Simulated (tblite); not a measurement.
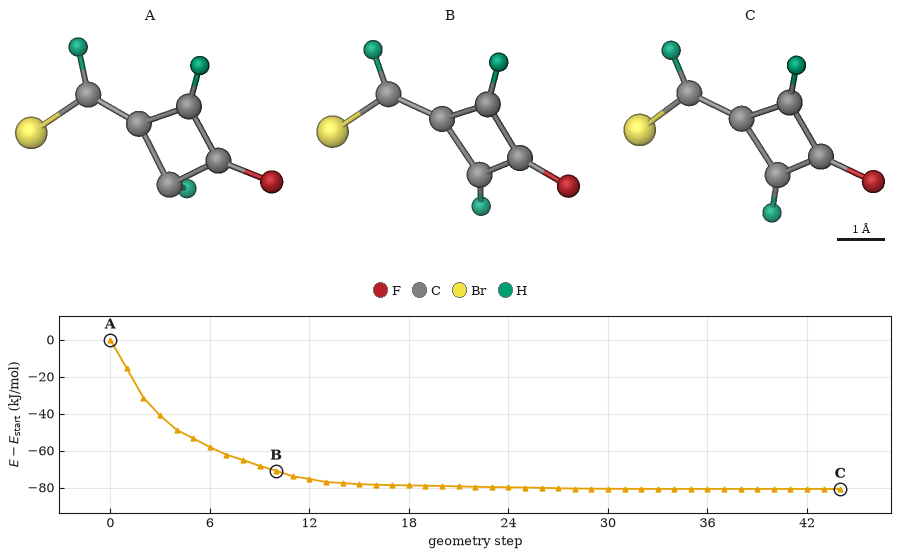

Frames of a relaxation of C5H3BrF (multiplicity 2), marked on the history of the run. A ball-and-stick model, seen at a tilt.

Level of theory: GFN2-xTB geometry optimisation, gas phase (tblite). 

Question: Describe the path.

Answer: After 44 geometry steps the energy has fallen by 80.8 kJ/mol. An H atom moves most after the best rigid fit: 0.65 Å. Largest moves by element: H 0.65 Å, C 0.30 Å, Br 0.24 Å, F 0.23 Å. Near-neighbour distances that change, for instance: C–C 1.492 → 1.397 Å, C–C 1.341 → 1.395 Å, C–F 1.357 → 1.323 Å, C–H 1.105 → 1.077 Å. Bond angles that change, for instance: C–C–H 111.3° → 136.9°, C–C–H 109.4° → 134.8°, C–C–C 93.2° → 88.2°. From step 0 to 10: an H atom moves most (0.40 Å), energy −70.9 kJ/mol. From step 10 to 44: an H atom moves most (0.29 Å), energy −9.86 kJ/mol.

Time and hardware: the GFN2-xTB geometry optimisation behind this (10 atoms in its input) took 0.24 s on one thread of Arm Neoverse V1, with a peak memory of 0.18 GiB. The host was shared with other jobs.
